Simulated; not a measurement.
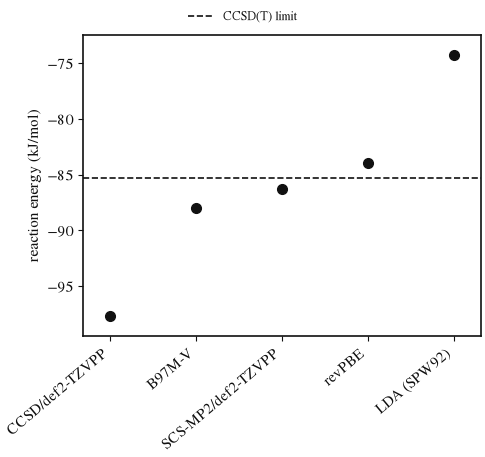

Electronic reaction energy of CH₂BrClOSi (ClC1(Br)O[SiH2]1) + H₂ ([H][H]) → CH₃BrOSi (BrC1O[SiH2]1) + HCl (Cl) (SMILES in brackets) at several levels (functionals in def2-TZVPP unless a basis is named), isolated molecules at PBE0-D4 triple-zeta geometries, minima by their frequencies, no zero-point or thermal terms. The line is frozen-core CCSD(T) at the basis limit (MP2 extrapolated from triple and quadruple zeta, plus CCSD(T) less MP2 in a smaller set). No dispersion term is added to revPBE. The distance of CCSD/def2-TZVPP and SCS-MP2/def2-TZVPP to the limit includes basis error. The limit lies 4.6 kJ/mol from CCSD(T)/def2-TZVPP, so the line itself is uncertain by a part of that.

> What range do the values span, the line included?

From −97.7 kJ/mol (CCSD/def2-TZVPP) to −74.3 kJ/mol (LDA (SPW92)).

> Give the values.

```csv
level,kJ/mol,less CCSD(T) limit
CCSD/def2-TZVPP,−97.7,−12.3
B97M-V,−88.0,−2.7
SCS-MP2/def2-TZVPP,−86.3,−1.0
revPBE,−84.0,1.3
LDA (SPW92),−74.3,11.0
CCSD(T) limit,−85.3,0.0
```

Note: no scalar relativity up to krypton; outer-core shells are correlated without core-valence functions, which makes the correlated values less sure.
